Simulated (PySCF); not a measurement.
# C4H10O (diethyl ether): levels of theory compared

Aim: a comparison of 4 runs (HF/STO-3G, B3LYP/6-31G*, PBE0/def2-SVP) of C4H10O (diethyl ether). 

The calculation is run with PySCF 2.14.0.

**1. The structure to begin with**

C4H10O has 15 atoms, charge 0, and is taken as a singlet. As SMILES, `CCOCC`. The shape is that of a PBE0-D4/def2-TZVP optimisation. This is one conformer, not always the lowest.

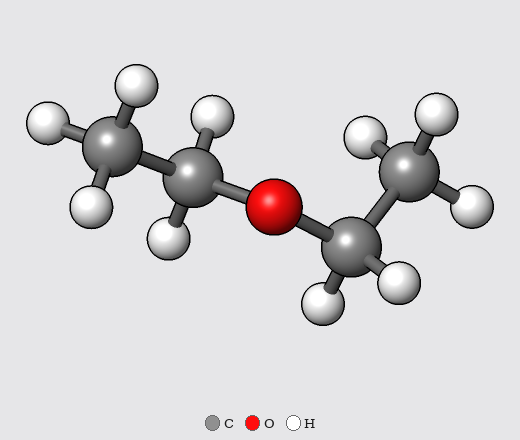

The structure, seen from a chosen angle (carbon grey, oxygen red, hydrogen white).

**2. Energy and gradient at HF/STO-3G (run 1)**

job.py

```python
import pyscf.grad
from pyscf import gto, scf

mol = gto.Mole()
mol.atom = '''
C     -0.262294     2.952792    -3.308476
C      0.506371     0.755229    -1.666247
O     -1.527522     0.142863    -0.069939
C     -1.149653    -2.047121     1.390328
C      0.689977    -1.693157     3.558411
H     -0.740073     4.589446    -2.146786
H      1.280157     3.479515    -4.574857
H     -1.911628     2.465771    -4.447773
H      2.194822     1.249260    -0.561740
H      1.000780    -0.894218    -2.836630
H     -3.012639    -2.547823     2.128228
H     -0.525268    -3.610416     0.167260
H      0.094146    -0.122908     4.758047
H      2.607406    -1.315249     2.896497
H      0.755456    -3.403964     4.713676
'''
mol.basis = 'sto-3g'
mol.verbose = 3
mol.spin = 0
mol.charge = 0
mol.unit = 'bohr'
mol.max_memory = 1860
mol.build()

mf = scf.RHF(mol)
mf.conv_tol = 1e-10
mf.kernel()
if not mf.converged:
    mf = mf.newton().run(mf.mo_coeff, mf.mo_occ)

etot = mf.e_tot
print('E(%s) = %.9f' % ('HF', etot))
grad = mf.Gradients().kernel()
mf.analyze()
```

Run with:

```sh
$ OMP_NUM_THREADS=1 python job.py
```

Log:

```text
converged SCF energy = -229.294849686922
E(HF) = -229.294849687
--------------- RHF gradients ---------------
         x                y                z
0 C     0.0079280050    -0.0250872836     0.0188931442
1 C    -0.0290877392     0.0252344100    -0.0050662461
2 O     0.0347626571    -0.0233936699    -0.0027409868
3 C     0.0033394154     0.0222332712     0.0151534512
4 C    -0.0192364053    -0.0000077143    -0.0258173541
5 H    -0.0011688196     0.0042399360     0.0031007535
6 H     0.0043725060     0.0015013768    -0.0033391516
7 H    -0.0043455926    -0.0013756839    -0.0028340781
8 H    -0.0001339437    -0.0004840127     0.0034614943
9 H    -0.0021194233    -0.0044293878     0.0007430026
10 H     0.0003896469     0.0011162407    -0.0020445326
11 H     0.0003081303     0.0006855877    -0.0048226464
12 H    -0.0020330560     0.0043064249     0.0033304027
13 H     0.0062501723     0.0008607713    -0.0012115600
14 H     0.0007744467    -0.0054002664     0.0031943071
----------------------------------------------
**** MO energy ****
MO #1   energy= -20.2505457016118  occ= 2
MO #2   energy= -11.0914181037694  occ= 2
MO #3   energy= -11.0906426482103  occ= 2
MO #4   energy= -11.0392449811047  occ= 2
MO #5   energy= -11.0390234178463  occ= 2
MO #6   energy= -1.3041936489859   occ= 2
MO #7   energy= -0.99766769988978  occ= 2
MO #8   energy= -0.948168812125353 occ= 2
MO #9   energy= -0.817670072563417 occ= 2
MO #10  energy= -0.770269713522409 occ= 2
MO #11  energy= -0.623172360602043 occ= 2
MO #12  energy= -0.602278622244452 occ= 2
MO #13  energy= -0.596238157735386 occ= 2
MO #14  energy= -0.539897336054506 occ= 2
MO #15  energy= -0.510914413522459 occ= 2
MO #16  energy= -0.504243813294147 occ= 2
MO #17  energy= -0.486250218882113 occ= 2
MO #18  energy= -0.463401814464451 occ= 2
MO #19  energy= -0.442700097393418 occ= 2
MO #20  energy= -0.372324314916219 occ= 2
MO #21  energy= -0.322405147203957 occ= 2
MO #22  energy= 0.543690933704239  occ= 0
MO #23  energy= 0.615953080265941  occ= 0
MO #24  energy= 0.635069754417898  occ= 0
MO #25  energy= 0.657638141416668  occ= 0
MO #26  energy= 0.689926650008291  occ= 0
MO #27  energy= 0.697902568383881  occ= 0
MO #28  energy= 0.702595968284892  occ= 0
MO #29  energy= 0.737775735442866  occ= 0
MO #30  energy= 0.75047924252922   occ= 0
MO #31  energy= 0.760124585291036  occ= 0
MO #32  energy= 0.766728513905564  occ= 0
MO #33  energy= 0.779887760293944  occ= 0
MO #34  energy= 0.792497627815508  occ= 0
MO #35  energy= 0.836850709614439  occ= 0
 ** Mulliken atomic charges  **
charge of    0C =     -0.10310
charge of    1C =      0.05372
charge of    2O =     -0.19770
charge of    3C =      0.05206
charge of    4C =     -0.11345
charge of    5H =      0.03941
charge of    6H =      0.03590
charge of    7H =      0.03916
charge of    8H =      0.01764
charge of    9H =      0.01628
charge of   10H =      0.03354
charge of   11H =      0.01826
charge of   12H =      0.03824
charge of   13H =      0.03335
charge of   14H =      0.03671
Dipole moment(X, Y, Z, Debye):  1.03376, -0.59175, -0.03361
```

Wall time 1.9 s (1 thread of Arm Neoverse V2, shared host); peak memory 0.12 GiB.

**3. Energy and forces at B3LYP/6-31G(d) (spherical functions) (run 2)**

input.xyz

```xyz
15

C     -0.138800     1.562550    -1.750770
C      0.267960     0.399650    -0.881740
O     -0.808330     0.075600    -0.037010
C     -0.608370    -1.083290     0.735730
C      0.365120    -0.895980     1.883030
H     -0.391630     2.428630    -1.136030
H      0.677430     1.841280    -2.420910
H     -1.011590     1.304830    -2.353660
H      1.161450     0.661080    -0.297260
H      0.529590    -0.473200    -1.501080
H     -1.594220    -1.348250     1.126210
H     -0.277960    -1.910550     0.088510
H      0.049820    -0.065040     2.517850
H      1.379780    -0.696000     1.532760
H      0.399770    -1.801300     2.494370
```

run.py

```python
from pyscf import gto, dft

mol = gto.M(
    atom='input.xyz',
    verbose=3,
    charge=0,
    basis='6-31g*',
    max_memory=1860,
)

myscf = dft.RKS(mol, xc='b3lyp')
myscf.grids.level = 5
myscf.conv_tol = 1e-10
myscf.kernel()
if not myscf.converged:
    myscf = myscf.newton().run(myscf.mo_coeff, myscf.mo_occ)

e_final = myscf.e_tot
print(f'total energy: {e_final:.8f} hartree')
grad = myscf.nuc_grad_method().kernel()
dip = myscf.dip_moment()
pop, q = myscf.mulliken_pop()
```

Run with:

```sh
$ OMP_NUM_THREADS=1 python run.py
```

Log:

```text
converged SCF energy = -233.656754857062
total energy: -233.65675486 hartree
[... 8 lines left out ...]
Dipole moment(X, Y, Z, Debye):  0.97726, -0.57031,  0.01980
[... 106 lines left out ...]
charge of   14H =      0.14226
```

It took 41 s on 1 thread of Arm Neoverse V2, shared host; peak memory 0.93 GiB.

**4. Energy and gradient at B3LYP/6-31G(d) (Cartesian functions) (run 3)**

job.py

```python
import pyscf.grad
from pyscf import gto, dft

system = gto.M(
    atom='''
C     -0.138800     1.562550    -1.750770
C      0.267960     0.399650    -0.881740
O     -0.808330     0.075600    -0.037010
C     -0.608370    -1.083290     0.735730
C      0.365120    -0.895980     1.883030
H     -0.391630     2.428630    -1.136030
H      0.677430     1.841280    -2.420910
H     -1.011590     1.304830    -2.353660
H      1.161450     0.661080    -0.297260
H      0.529590    -0.473200    -1.501080
H     -1.594220    -1.348250     1.126210
H     -0.277960    -1.910550     0.088510
H      0.049820    -0.065040     2.517850
H      1.379780    -0.696000     1.532760
H      0.399770    -1.801300     2.494370
''',
    basis='6-31g*',
    cart=True,
    charge=0,
    verbose=4,
    max_memory=1860,
)

ks = dft.RKS(system, xc='b3lyp')
ks.conv_tol = 1e-10
ks.grids.level = 5
ks.kernel()
if not ks.converged:
    ks = ks.newton().run(ks.mo_coeff, ks.mo_occ)

etot = ks.e_tot
print('E = %.10f Eh' % etot)
grad = ks.Gradients().kernel()
dip = ks.dip_moment()
pop, q = ks.mulliken_pop()
```

Run with:

```sh
$ OMP_NUM_THREADS=1 python job.py
```

Log:

```text
PySCF version 2.14.0

[... 84 lines left out ...]
converged SCF energy = -233.660766951538
[... 13 lines left out ...]
Dipole moment(X, Y, Z, Debye):  0.98095, -0.57271,  0.02108
[... 111 lines left out ...]
charge of   14H =      0.14257
```

Wall time 43 s (1 thread of Arm Neoverse V2, shared host); peak memory 0.98 GiB.

**5. Energy and forces at PBE0/def2-SVP (run 4)**

run.py

```python
import pyscf.grad
from pyscf import gto, dft

mol = gto.M(
    atom='''
C       -0.138800       1.562550      -1.750770
C        0.267960       0.399650      -0.881740
O       -0.808330       0.075600      -0.037010
C       -0.608370      -1.083290       0.735730
C        0.365120      -0.895980       1.883030
H       -0.391630       2.428630      -1.136030
H        0.677430       1.841280      -2.420910
H       -1.011590       1.304830      -2.353660
H        1.161450       0.661080      -0.297260
H        0.529590      -0.473200      -1.501080
H       -1.594220      -1.348250       1.126210
H       -0.277960      -1.910550       0.088510
H        0.049820      -0.065040       2.517850
H        1.379780      -0.696000       1.532760
H        0.399770      -1.801300       2.494370
''',
    basis='def2-svp',
    max_memory=1860,
    verbose=3,
    charge=0,
    spin=0,
)

myscf = dft.RKS(mol)
myscf.xc = 'pbe0'
myscf.grids.level = 5
myscf.conv_tol = 1e-10
myscf.kernel()
if not myscf.converged:
    myscf = myscf.newton().run(myscf.mo_coeff, myscf.mo_occ)

e_final = myscf.e_tot
print('E(%s) = %.9f' % ('PBE0', e_final))
grad = myscf.Gradients().kernel()
myscf.analyze()
```

Run with:

```sh
$ OMP_NUM_THREADS=1 python run.py
```

Log:

```text
converged SCF energy = -233.208738875605
[... 17 lines left out ...]
MO #8   energy= -0.742003162390203 occ= 2
[... 13 lines left out ...]
MO #22  energy= 0.0712160271774951 occ= 0
[... 13 lines left out ...]
MO #36  energy= 0.421995090206738  occ= 0
[... 13 lines left out ...]
MO #50  energy= 0.687433088627825  occ= 0
[... 13 lines left out ...]
MO #64  energy= 1.16535769668319   occ= 0
[... 13 lines left out ...]
MO #78  energy= 1.77361531818753   occ= 0
[... 13 lines left out ...]
MO #92  energy= 2.05253700584472   occ= 0
[... 13 lines left out ...]
MO #106 energy= 2.70968505572676   occ= 0
[... 13 lines left out ...]
MO #120 energy= 3.55757534205521   occ= 0
[... 16 lines left out ...]
Dipole moment(X, Y, Z, Debye):  1.03628, -0.62209,  0.02603
```

Wall time 57 s (1 thread of Arm Neoverse V2, shared host); peak memory 1.3 GiB.

**6. All runs side by side**

| run | level | integration grid | Cartesian functions | energy (Eh) | dipole moment (D) | HOMO energy (eV) | LUMO energy (eV) | wall time |
| --- | --- | --- | --- | --- | --- | --- | --- | --- |
| 1 | HF/STO-3G | – | no | -229.294850 | 1.19 | -8.77 | 14.79 | 1.9 s |
| 2 | B3LYP/6-31G* (spherical functions) | 5 | no | -233.656755 | 1.13 | -6.71 | 2.55 | 41 s |
| 3 | B3LYP/6-31G* (Cartesian functions) | 5 | yes | -233.660767 | 1.14 | -6.72 | 2.55 | 43 s |
| 4 | PBE0/def2-SVP | 5 | no | -233.208739 | 1.21 | -7.15 | 1.94 | 57 s |

**7. Results**

| quantity | value |
| --- | --- |
| run 4: total energy | -233.20874 Eh |
| run 4: dipole moment | 1.21 D |
| run 4: HOMO energy | -7.15 eV |
| run 4: LUMO energy | 1.94 eV |
| run 4: HOMO–LUMO gap | 9.08 eV |
| run 4: largest force on an atom | 0.532 eV/Å |

The dipole moment (its size) runs from 1.13 D (B3LYP/6-31G*) to 1.21 D (PBE0/def2-SVP). The two ends differ in method and basis. The HOMO–LUMO gap runs from 9.08 eV (PBE0/def2-SVP) to 23.57 eV (HF/STO-3G). Totals of different functionals can't be ranked against each other. In run 1 the basis is minimal, so the values are rough. All runs together took 2.4 min, the longest 57 s.
